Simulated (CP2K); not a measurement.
# C 1s spectrum of ethylene carbonate

The C K edge of one free molecule of ethylene carbonate (C₃H₄O₃), computed by linear-response time-dependent DFT in CP2K (PBE with 45 % exact exchange, aug-cc-pVDZ basis) at a relaxed geometry; the core level is corrected by the GW2X method. Each line is drawn as a Gaussian of 0.4 eV full width. Dashed lines mark the ionisation thresholds.

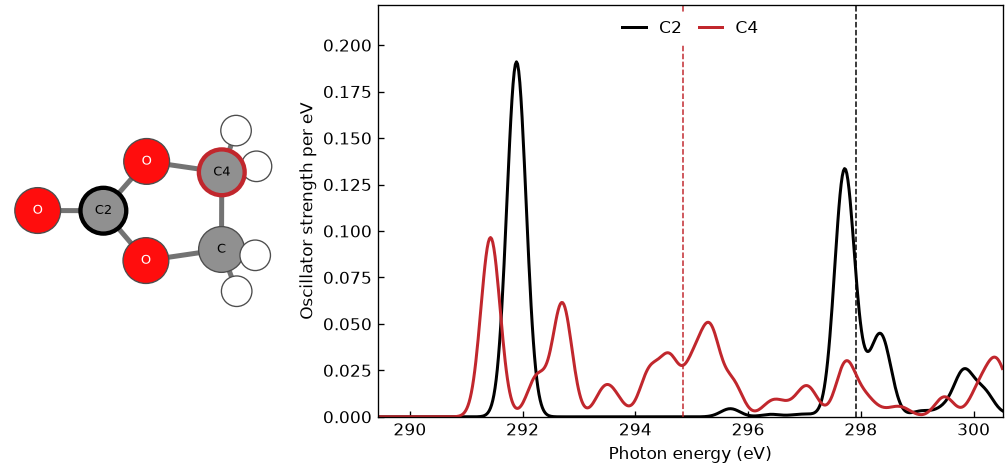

The first maxima lie at 291.4 eV for C4 (bonded to C, O and two H) and 291.9 eV for C2 (bonded to three O). The level of C2 is the deepest: its ionisation energy, 297.9 eV, exceeds that of C4 by 3.1 eV. C4 stands for two atoms with the same bonds; the curves are for one atom. Against measured spectra such C 1s lines come out up to 2.5 eV too high, by how much varies from molecule to molecule. Vibrations aren't included. Past the threshold the finite basis replaces the continuum by separate lines, which shouldn't be read one by one.

Cost of the run (CP2K, core-level spectrum, PBEh(45%), all-electron, C3H4O3, 10 atoms, basis aug-cc-pVDZ): 21 s of wall time on 2 threads of Arm Neoverse V2, shared host.
